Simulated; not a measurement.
# The In2S2 monolayer under a gate

Wanted: Fermi level and gate voltage of the In2S2 monolayer as it is charged.

Method: plane-wave DFT, PBE-D3(BJ), built-in PAW.

## Step 1: The structure

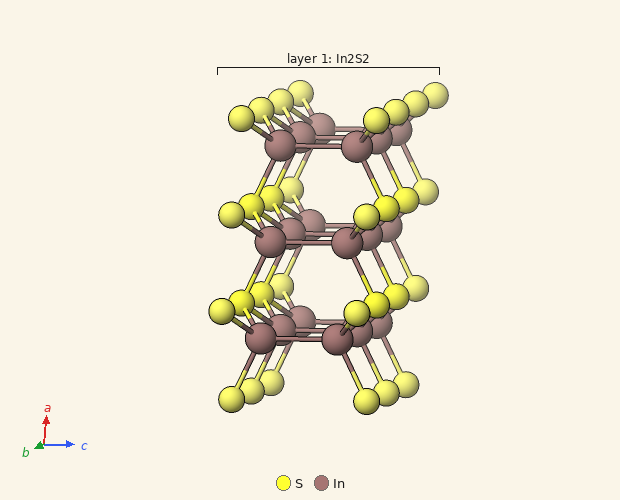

The starting structure, seen from the side, with the c axis across the page (sulfur yellow, indium brown). 2×2×1 cells are drawn. Some periodic images of atoms are drawn too.

The cell holds 4 atoms: 2 S and 2 In. Cell: a = 3.900 Å, b = 3.900 Å, c = 41.013 Å, α = 90.0°, β = 90.0°, γ = 120.0°. Vacuum lies along c.

## Step 2: Relaxation

The starting cell is a guess, so the in-plane lattice and the atoms are relaxed first, with the slab cut off from its images along the normal.

Contents of input.yaml:

```yaml
crystal:
  lattice:
    - [3.9, 0.0, 0.0]
    - [-1.95, 3.3774990748, 0.0]
    - [0.0, 0.0, 41.0125560965]
  atoms:
    - { symbol: S, position: [0.3333333333, 0.6666666667, 0.4388899818] }
    - { symbol: In, position: [0.0, 0.0, 0.465376457] }
    - { symbol: In, position: [0.0, 0.0, 0.534623543] }
    - { symbol: S, position: [0.3333333333, 0.6666666667, 0.5611100182] }
  periodic: [true, true, false]
kpoints:
  mp_grid: { grid: [12, 12, 1] }
hamiltonian:
  xc: pbe
  dispersion: d3bj
scf:
  occupations: { method: fermi_dirac, width: 0.05 }
  convergence: { dr2_threshold: 1.0e-09 }
relax:
  f_tol: 0.004
  max_steps: 90
  cell: {}
output:
  write_potential: true
  write_density: true
  volumetric_format: npy
```

Started as:

```bash
dft run input.yaml --threads 4 --pin off --max-ram 8192MiB --backend cpu --events-out ev --progress --plain --runs-dir out
```

Numbers of over 12 decimals in the logs are rounded to 6 here.

Log:

```text
Warning: relax.cell: scf.convergence.dr2_threshold = 1e-9 eV is looser than the 1.77480525013e-10 eV advised for a relaxation that steers and ends on the stress (1e-10 eV for each atom of the cell: 4, times the square of relax.cell.stress_2d_tol = 0.05 N/m over 15.0 Å (the atoms' height at the walk's start and 5 Å past either face), 3.331e-2 GPa, over a crystal's default 0.05). What an SCF threshold leaves in a stress goes as its square root, and in the free energy as the threshold itself, and one threshold admits the most on a small cell: [figures from the program's tests cut] Set scf.convergence.dr2_threshold to 1.77480525013e-10 eV or tighter. [rest of the remark cut]
Engine: dft, x86_64-unknown-linux-gnu
Pseudopotentials: kind: paw
Pseudopotential: S, paw, valence charge 6, recommended cutoff 420 eV (normal), S.paw
Pseudopotential: In, paw, valence charge 13, recommended cutoff 420 eV (normal), In.paw
Functional definition: PBE
  parameter kappa = 0.804
  parameter beta = 0.066725
  exchange = pbe_x(kappa = kappa, mu = beta*pi^2/3)
  correlation = pbe_c(beta = beta)
Crystal: 4 atoms, lattice volume = 540.227 Å³
Basis set: ecut = 420 eV, 10709 PW (Γ), exchange–correlation on 54×54×576 points (8 copies of the dense FFT grid, shifted against one another)
Bands: 23, of which v1, the nominal top of the filled ones, is band 19 counted from 1 (18 counted from 0)
Symmetry: 12 space group operations
Space group: P-6m2 (ITA 187), of the structure as read, at distance tolerance 8.1e-5 Å
k-points: 19 of 144 (time reversal used)
Non-local potential: S, projectors of the file, l = 0: 2, l = 1: 2, l = 2: 2
Non-local potential: In, projectors of the file, l = 0: 2, l = 1: 2, l = 2: 2, l = 3: 2
PAW form: soft (Blöchl's): semilocal exchange-correlation on the pseudo side does not see the compensation charge
PAW one-centre angular grid: S, 110 points (default); XC on 64 Gauss nodes
PAW one-centre angular grid: In, 590 points (default); XC on 64 Gauss nodes
Initial density: superposition of atomic densities (neutral atoms: chi_scale 0, normalization atom), corrected by the library's trained network
Initial wavefunctions: pseudopotential atomic-orbital guess
Functional: x = pbe(κ = 0.804, μ = 0.219515), c = pbe(β = 0.066725)
SCF iter   1: F=—  HF=-13002.707054 eV  |F-HF|=—  |Δ(HF+E_count)|=         —  Δρ=9.43e-4  dr2=9.23e-3  ethr=1.77e-3  ⟨swp⟩=12.5  Hψ=3259  notcnv=0
preconditioner: auto → Resta (q_TF=auto, 1.753 Å⁻¹)  ε∞=1.5  [insulator: Δε(μ)=1.500 eV  Ē_g=13.478 eV  σ=0.050 eV  W_gap=1.00  n_scr=22 (ndim 8)  ℏωp=9.8 eV  f_vac=0.783  D(μ)=0.00/eV (n_scr^D=0)  ε∞_Penn≈1.5  vacuum switching on, ρ_ref=1.3e-2 e/Å³]
SCF iter   2: F=—  HF=-13002.707087 eV  |F-HF|=—  |Δ(HF+E_count)|=   3.26e-5  Δρ=3.34e-4  dr2=2.54e-3  ethr=2.43e-5  ⟨swp⟩=3.6  Hψ=1378  notcnv=0
SCF iter   3: F=—  HF=-13002.706996 eV  |F-HF|=—  |Δ(HF+E_count)|=   9.10e-5  Δρ=1.98e-4  dr2=3.21e-4  ethr=6.69e-6  ⟨swp⟩=3.4  Hψ=860  notcnv=0
SCF iter   4: F=—  HF=-13002.707362 eV  |F-HF|=—  |Δ(HF+E_count)|=   3.66e-4  Δρ=7.58e-5  dr2=3.90e-5  ethr=8.45e-7  ⟨swp⟩=3.3  Hψ=914  notcnv=0
SCF iter   5: F=—  HF=-13002.707455 eV  |F-HF|=—  |Δ(HF+E_count)|=   9.35e-5  Δρ=1.89e-5  dr2=2.24e-6  ethr=1.03e-7  ⟨swp⟩=2.7  Hψ=726  notcnv=0
SCF iter   6: F=—  HF=-13002.707542 eV  |F-HF|=—  |Δ(HF+E_count)|=   8.66e-5  Δρ=3.90e-6  dr2=7.07e-8  ethr=5.89e-9  ⟨swp⟩=3.2  Hψ=927  notcnv=0
SCF iter   7: F=—  HF=-13002.707542 eV  |F-HF|=—  |Δ(HF+E_count)|=   1.33e-7  Δρ=5.15e-7  dr2=1.49e-9  ethr=1.86e-10  ⟨swp⟩=2.9  Hψ=932  notcnv=0
SCF iter   8: F=-13002.707542 eV  HF=-13002.707542 eV  |F-HF|=7.79e-10  |Δ(HF+E_count)|=   6.79e-9  Δρ=1.54e-7  dr2=1.49e-10  ethr=2.63e-12  ⟨swp⟩=11.9  Hψ=3718  notcnv=0
SCF 1 converged in 8 iterations: F = -13002.707542 eV  dr2 = 1.49e-10
  greatest PAW one-centre occupation: 0.982 electrons in one spin orbital (limit 2), on the In atom at site 1 (counted from 0), in its partial waves of l = 2
relax step   1: F+E_penalty+E_count = -13002.70754221 eV  Δ(F+E_penalty+E_count) = +0.000e0 eV  max|allowed force component| = 7.863e-1 eV/Å  Δτ_max = 0.0000 Å  P = +1.426 N/m  Ω = 540.227 Å³  fix = [c, alpha, beta]  reactions: c +0.000 N/m  (8 SCF iters, accepted)
Crystal: 4 atoms, lattice volume = 532.849 Å³
Basis set: ecut = 420 eV, 10517 PW (Γ), exchange–correlation on 54×54×576 points (8 copies of the dense FFT grid, shifted against one another)
Initial density: handed on by an earlier stage of this run
Initial wavefunctions: those handed on with the density
iter 1 solved again at ethr=1.54e-4 eV; its pass at ethr=3.10e-3 eV (dr2=5.84e-2 eV) is discarded
SCF iter   1: F=—  HF=-13002.737924 eV  |F-HF|=—  |Δ(HF+E_count)|=         —  Δρ=2.50e-3  dr2=5.86e-2  ethr=1.54e-4  ⟨swp⟩=2.3  Hψ=3646  notcnv=0
preconditioner: auto → Resta (q_TF=auto, 1.757 Å⁻¹)  ε∞=1.6  [insulator: Δε(μ)=1.997 eV  Ē_g=13.333 eV  σ=0.050 eV  W_gap=1.00  n_scr=22 (ndim 8)  ℏωp=9.9 eV  f_vac=0.781  D(μ)=0.00/eV (n_scr^D=0)  ε∞_Penn≈1.6  vacuum switching on, ρ_ref=1.3e-2 e/Å³]
SCF iter   2: F=—  HF=-13002.725559 eV  |F-HF|=—  |Δ(HF+E_count)|=   1.24e-2  Δρ=1.54e-3  dr2=2.23e-2  ethr=1.54e-4  ⟨swp⟩=3.8  Hψ=975  notcnv=0
SCF iter   3: F=—  HF=-13002.721799 eV  |F-HF|=—  |Δ(HF+E_count)|=   3.76e-3  Δρ=6.71e-4  dr2=4.97e-3  ethr=5.87e-5  ⟨swp⟩=3.9  Hψ=1029  notcnv=0
SCF iter   4: F=—  HF=-13002.720959 eV  |F-HF|=—  |Δ(HF+E_count)|=   8.40e-4  Δρ=3.20e-4  dr2=8.81e-4  ethr=1.31e-5  ⟨swp⟩=2.3  Hψ=725  notcnv=0
SCF iter   5: F=—  HF=-13002.720820 eV  |F-HF|=—  |Δ(HF+E_count)|=   1.38e-4  Δρ=7.17e-5  dr2=3.34e-5  ethr=2.32e-6  ⟨swp⟩=2.7  Hψ=800  notcnv=0
SCF iter   6: F=—  HF=-13002.720841 eV  |F-HF|=—  |Δ(HF+E_count)|=   2.02e-5  Δρ=9.19e-6  dr2=8.13e-7  ethr=8.78e-8  ⟨swp⟩=2.8  Hψ=920  notcnv=0
SCF iter   7: F=—  HF=-13002.720916 eV  |F-HF|=—  |Δ(HF+E_count)|=   7.57e-5  Δρ=2.29e-6  dr2=3.32e-8  ethr=2.14e-9  ⟨swp⟩=3.1  Hψ=992  notcnv=0
SCF iter   8: F=—  HF=-13002.720916 eV  |F-HF|=—  |Δ(HF+E_count)|=   2.63e-8  Δρ=5.39e-7  dr2=1.56e-9  ethr=8.74e-11  ⟨swp⟩=3.3  Hψ=1048  notcnv=0
SCF iter   9: F=-13002.720916 eV  HF=-13002.720916 eV  |F-HF|=3.64e-11  |Δ(HF+E_count)|=  3.38e-10  Δρ=1.33e-7  dr2=7.61e-11  ethr=2.63e-12  ⟨swp⟩=10.5  Hψ=3514  notcnv=0
SCF 2 converged in 9 iterations: F = -13002.720916 eV  dr2 = 7.61e-11
  greatest PAW one-centre occupation: 0.982 electrons in one spin orbital (limit 2), on the In atom at site 2 (counted from 0), in its partial waves of l = 2
relax step   2: F+E_penalty+E_count = -13002.72091630 eV  Δ(F+E_penalty+E_count) = -1.337e-2 eV  max|allowed force component| = 9.980e-1 eV/Å  Δτ_max = 0.0795 Å  P = -0.833 N/m  Ω = 532.849 Å³  energy of the carried Pulay correction = +3.032e-4 eV  fix = [c, alpha, beta]  reactions: c +0.000 N/m  (9 SCF iters, accepted)
Crystal: 4 atoms, lattice volume = 534.077 Å³
Basis set: ecut = 420 eV, 10553 PW (Γ), exchange–correlation on 54×54×576 points (8 copies of the dense FFT grid, shifted against one another)
iter 1 solved again at ethr=2.42e-5 eV; its pass at ethr=3.10e-3 eV (dr2=9.21e-3 eV) is discarded
SCF iter   1: F=—  HF=-13002.774820 eV  |F-HF|=—  |Δ(HF+E_count)|=         —  Δρ=1.82e-3  dr2=9.20e-3  ethr=2.42e-5  ⟨swp⟩=3.2  Hψ=3651  notcnv=0
preconditioner: auto → Resta (q_TF=auto, 1.756 Å⁻¹)  ε∞=1.5  [insulator: Δε(μ)=1.851 eV  Ē_g=13.367 eV  σ=0.050 eV  W_gap=1.00  n_scr=22 (ndim 8)  ℏωp=9.9 eV  f_vac=0.780  D(μ)=0.00/eV (n_scr^D=0)  ε∞_Penn≈1.5  vacuum switching on, ρ_ref=1.3e-2 e/Å³]
SCF iter   2: F=—  HF=-13002.772282 eV  |F-HF|=—  |Δ(HF+E_count)|=   2.54e-3  Δρ=7.92e-4  dr2=1.83e-3  ethr=2.42e-5  ⟨swp⟩=2.6  Hψ=809  notcnv=0
SCF iter   3: F=—  HF=-13002.772169 eV  |F-HF|=—  |Δ(HF+E_count)|=   1.13e-4  Δρ=2.03e-4  dr2=7.55e-4  ethr=4.82e-6  ⟨swp⟩=3.1  Hψ=908  notcnv=0
SCF iter   4: F=—  HF=-13002.772049 eV  |F-HF|=—  |Δ(HF+E_count)|=   1.20e-4  Δρ=8.40e-5  dr2=9.69e-5  ethr=1.99e-6  ⟨swp⟩=3.0  Hψ=782  notcnv=0
SCF iter   5: F=—  HF=-13002.771984 eV  |F-HF|=—  |Δ(HF+E_count)|=   6.56e-5  Δρ=2.76e-5  dr2=4.60e-6  ethr=2.55e-7  ⟨swp⟩=3.1  Hψ=848  notcnv=0
SCF iter   6: F=—  HF=-13002.771987 eV  |F-HF|=—  |Δ(HF+E_count)|=   3.11e-6  Δρ=5.81e-6  dr2=1.86e-7  ethr=1.21e-8  ⟨swp⟩=3.1  Hψ=990  notcnv=0
SCF iter   7: F=—  HF=-13002.772065 eV  |F-HF|=—  |Δ(HF+E_count)|=   7.81e-5  Δρ=1.39e-6  dr2=9.27e-9  ethr=4.91e-10  ⟨swp⟩=3.1  Hψ=1010  notcnv=0
SCF iter   8: F=-13002.772065 eV  HF=-13002.772065 eV  |F-HF|=2.67e-10  |Δ(HF+E_count)|=   1.33e-8  Δρ=3.14e-7  dr2=6.43e-10  ethr=2.63e-12  ⟨swp⟩=11.6  Hψ=3866  notcnv=0
SCF 3 converged in 8 iterations: F = -13002.772065 eV  dr2 = 6.43e-10
relax step   3: F+E_penalty+E_count = -13002.77206478 eV  Δ(F+E_penalty+E_count) = -5.115e-2 eV  max|allowed force component| = 4.959e-2 eV/Å  Δτ_max = 0.0644 Å  P = -0.091 N/m  Ω = 534.077 Å³  energy of the carried Pulay correction = +2.525e-4 eV  fix = [c, alpha, beta]  reactions: c +0.000 N/m  (8 SCF iters, accepted)
[...]
relax step   4: F+E_penalty+E_count = -13002.77244057 eV  Δ(F+E_penalty+E_count) = -3.758e-4 eV  max|allowed force component| = 8.963e-3 eV/Å  Δτ_max = 0.0046 Å  P = -0.046 N/m  Ω = 533.535 Å³  energy of the carried Pulay correction = +2.748e-4 eV  fix = [c, alpha, beta]  reactions: c +0.000 N/m  (7 SCF iters, accepted)
[...]
relax step   5: F+E_penalty+E_count = -13002.77248822 eV  Δ(F+E_penalty+E_count) = -4.764e-5 eV  max|allowed force component| = 2.281e-3 eV/Å  Δτ_max = 0.0012 Å  P = -0.014 N/m  Ω = 533.087 Å³  energy of the carried Pulay correction = +2.934e-4 eV  fix = [c, alpha, beta]  reactions: c +0.000 N/m  (6 SCF iters, accepted)
Initial wavefunctions: pseudopotential atomic-orbital guess (no wavefunctions were taken with the density)
iter 1 solved again at ethr=1.61e-7 eV; its pass at ethr=3.10e-3 eV (dr2=6.13e-5 eV) is discarded
SCF iter   1: F=—  HF=-13002.772173 eV  |F-HF|=—  |Δ(HF+E_count)|=         —  Δρ=8.86e-6  dr2=7.24e-8  ethr=1.61e-7  ⟨swp⟩=5.2  Hψ=5358  notcnv=0
SCF iter   2: F=—  HF=-13002.772210 eV  |F-HF|=—  |Δ(HF+E_count)|=   3.69e-5  Δρ=4.12e-6  dr2=1.51e-8  ethr=1.90e-10  ⟨swp⟩=4.3  Hψ=1451  notcnv=0
SCF iter   3: F=—  HF=-13002.772210 eV  |F-HF|=—  |Δ(HF+E_count)|=   2.05e-8  Δρ=7.42e-7  dr2=1.28e-9  ethr=3.97e-11  ⟨swp⟩=2.2  Hψ=807  notcnv=0
SCF iter   4: F=—  HF=-13002.772210 eV  |F-HF|=—  |Δ(HF+E_count)|=  6.64e-10  Δρ=2.40e-7  dr2=1.20e-9  ethr=2.63e-12  ⟨swp⟩=17.2  Hψ=4194  notcnv=0
SCF iter   5: F=-13002.772210 eV  HF=-13002.772210 eV  |F-HF|=5.46e-11  |Δ(HF+E_count)|=  2.11e-10  Δρ=7.07e-8  dr2=4.37e-11  ethr=2.63e-12  ⟨swp⟩=7.1  Hψ=2955  notcnv=0
SCF 6 converged in 5 iterations: F = -13002.772210 eV  dr2 = 4.37e-11
relax step   6: F+E_penalty+E_count = -13002.77221025 eV  Δ(F+E_penalty+E_count) = +2.780e-4 eV  max|allowed force component| = 2.217e-3 eV/Å  Δτ_max = 0.0000 Å  P = -0.015 N/m  Ω = 533.087 Å³  fix = [c, alpha, beta]  reactions: c +0.000 N/m  stress off target by 1.52e-2 N/m on what of the cell is left free  SCF on the basis re-selected at this cell (its energy is not comparable with the rows above)  (5 SCF iters)
basis re-selected at this cell: Δ(F+E_penalty+E_count) = +2.780e-4 eV, ΔP = -0.001 N/m vs the last step (what re-selecting the basis moved, of the pressure what is left beyond the Pulay correction that the steps carried, after the strain that the cell walked since its last selection, with what the two solves' SCF thresholds leave and, on support functions, any second-order correction that the steps lacked; it is no m [...]
WARN: The output density's exchange-correlation potential varies sharply where the density is thin. Do not read a vacuum level from v_tot or v_xc, or from such a field of the output density. On a cell that repeats whose density bears no net charge and no dipole along the vacuum's axis use v_es (v_loc + v_h of the components); under efield.dipole_correction with no amplitude use v_es + v_field, which holds any externa [...]
SCF converged after 5 iterations
Free energy (F): -13002.772210 eV
Harris-Foulkes:  -13002.772210 eV  (|F-HF|=5.46e-11)
Internal energy: -13002.772210 eV  (E = F + TS)
E sigma→0 (E₀):  -13002.772210 eV
Fermi energy:    -5.396351 eV
--- Per-component energies (eV) ---
  E_band       = -596.391191
  E_kinetic    = 697.959761
  E_local      = -83530.250733  (includes V_loc(G=0)·N_el)
  E_nonlocal   = 792.337431
  E_hartree    = 41216.989705
  E_xc         = -623.436004
  E_vxc        = -371.624733  (∫ρ·V_xc dr)
  E_paw        = -9511.870154  (= ΣΔE_a)
  E_vpaw       = -618.791506  (= ΣTr[D̂ρ^β])
  E_aug_tail   = 0.000055  (compensation charges beyond the density's cutoff)
  E_ewald      = 37956.336992
  E_disp       = -0.839262  (pairwise vdW)
  E_smearing   = -0.000000  (= −TS)
  E_closure    = -0.000000  (closes the sum)
  Σ components = -13002.772210   (vs F -13002.772210, Δ=0.00e0)
--- Forces (eV/Å), atoms counted from 1 ---
  atom   1  S     -0.00000000     0.00000000     0.00082533
  atom   2  In    -0.00000000    -0.00000000    -0.00221735
  atom   3  In    -0.00000000    -0.00000000     0.00221735
  atom   4  S     -0.00000000     0.00000000    -0.00082533
  max |Σ_I F_I| component: 7.40e-17 eV/Å
--- 2D stress c σ (N/m, compression-positive) ---
       -0.015211      -0.000000       0.000000
        0.000000      -0.015211       0.000000
        0.000000       0.000000       0.000000
  P = ½ c Tr σ = -0.0152 N/m
--- Band table (eV; the first three rows and the last of 19) ---
  k-point 0: bands = [... 15 lower, -7.1219, -7.0604, -7.0604, -6.4957, -4.5505, -3.1145, -0.7848, -0.7848]
  k-point 1: bands = [... 15 lower, -7.4063, -7.2016, -7.1315, -6.4496, -4.2351, -2.7767, -1.2219, -0.7207]
  k-point 2: bands = [... 15 lower, -7.9841, -7.4077, -7.3159, -6.4106, -3.7018, -2.4529, -1.6399, -0.6926]
  k-point 18: bands = [... 15 lower, -9.3541, -8.1910, -7.7818, -7.2973, -3.6789, -2.8683, -2.1426, -1.0973]
--- Relaxed structure (5 steps of the walk, 5 accepted, 1 SCFs on fresh bases) ---
  F+E_penalty+E_count = -13002.77221025 eV   max|allowed force component| = 2.217e-3 eV/Å   (the final SCF, on the basis selected at the relaxed cell)
  cell:  # Å, volume = 533.0866 Å³
    - [3.874139, 0, 0.0]
    - [-1.937069, 3.355103, 0.0]
    - [0.0, 0.0, 41.0125560965]
  atoms:
    - { symbol: S, position: [0.333333, 0.666667, 0.436757] }
    - { symbol: In, position: [0, -3.7007434155248937e-17, 0.465884] }
    - { symbol: In, position: [0, -3.7007434155248937e-17, 0.534116] }
    - { symbol: S, position: [0.333333, 0.666667, 0.563243] }
```

The job ended after 1.9 min (4 threads of Intel Xeon at 2.50GHz (Skylake/Cascade Lake), shared host; peak memory 0.87 GiB).

The steps of the relaxation:

| step | energy less that of the first step (eV) | largest force component (eV/Å) | volume (Å³) |
| --- | --- | --- | --- |
| 1 | 0.0000 | 0.7863 | 540.23 |
| 2 | -0.0134 | 0.9980 | 532.85 |
| 3 | -0.0645 | 0.0496 | 534.08 |
| 4 | -0.0649 | 0.0090 | 533.54 |
| 5 | -0.0649 | 0.0023 | 533.09 |
| 6* | -0.0647 | 0.0022 | 533.09 |

Relaxation steps marked * repeat the geometry before them on a plane-wave basis chosen anew for their cell, so energy and pressure can jump there.

Forces are held to the 12 operations that the run works with; a distortion that breaks them can't arise in this run.

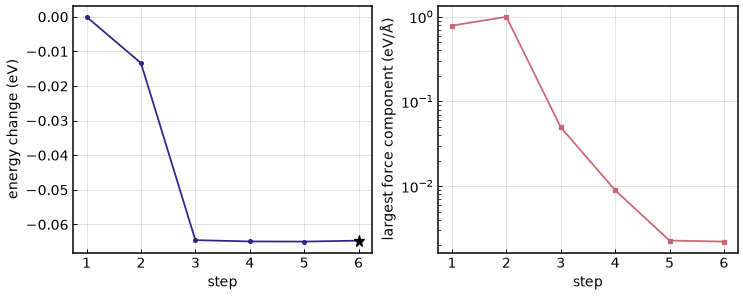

Energy and largest force along the relaxation. Stars mark steps on a basis chosen anew.

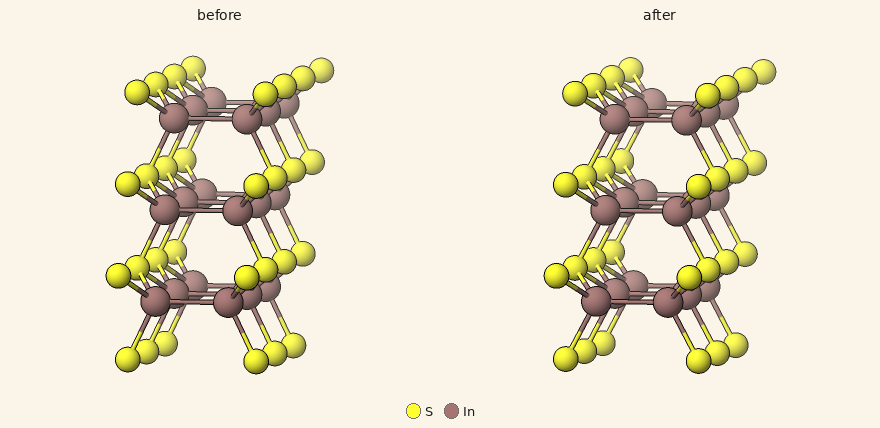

Before and after, at one scale.

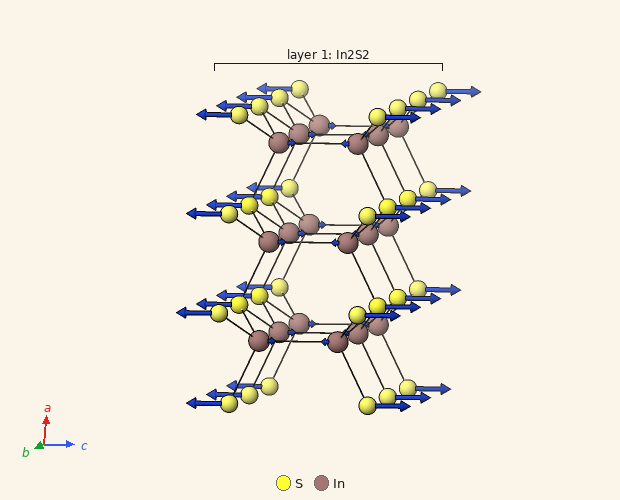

Displacements in the relaxation, exaggerated, measured against the changing cell; the longest in the cell stands for 0.09 Å. 2×2×1 cells are drawn. Some periodic images of atoms are drawn too.

| cell as run | before | after | change |
| --- | --- | --- | --- |
| a (Å) | 3.900 | 3.874 | -0.7 % |
| b (Å) | 3.900 | 3.874 | -0.7 % |

The atoms that moved most (Å, along periodic axes as changes of fractional coordinates times the final cell, across vacuum about the mean position):

| atom | dx | dy | dz | length |
| --- | --- | --- | --- | --- |
| S1 | 0.000 | 0.000 | -0.087 | 0.087 |
| S4 | 0.000 | 0.000 | 0.087 | 0.087 |
| In2 | 0.000 | 0.000 | 0.021 | 0.021 |
| In3 | 0.000 | 0.000 | -0.021 | 0.021 |

The relaxed structure:

```xyz
4
Lattice="3.8741 0.0000 0.0000 -1.9371 3.3551 0.0000 0.0000 0.0000 41.0126" Properties=species:S:1:pos:R:3
S     0.0000    2.2367   17.9125
In    0.0000    0.0000   19.1071
In    0.0000    0.0000   21.9055
S     0.0000    2.2367   23.1001
```

Numbers from this step:

| Property | Result |
| --- | --- |
| gap on the k-mesh | 1.860 eV |

The lattice constant a goes from 3.900 to 3.874 Å.

[end of part 1 of 3]

[Logs are printed without paths, hosts, clocks, repeated set-up lines and the standing remarks that a program may print on its own settings, such as how far it seeks lower states.]

[Hosts, paths, dates, database ids (printed as entryN), source tags and the programs' standing remarks are cut or masked in the printed files.]

[Maps of the electrostatic potential energy from the program leave out the sawtooth potential of an applied field or a dipole correction, so their vacuum need not be flat; planar profiles and work functions include it.]
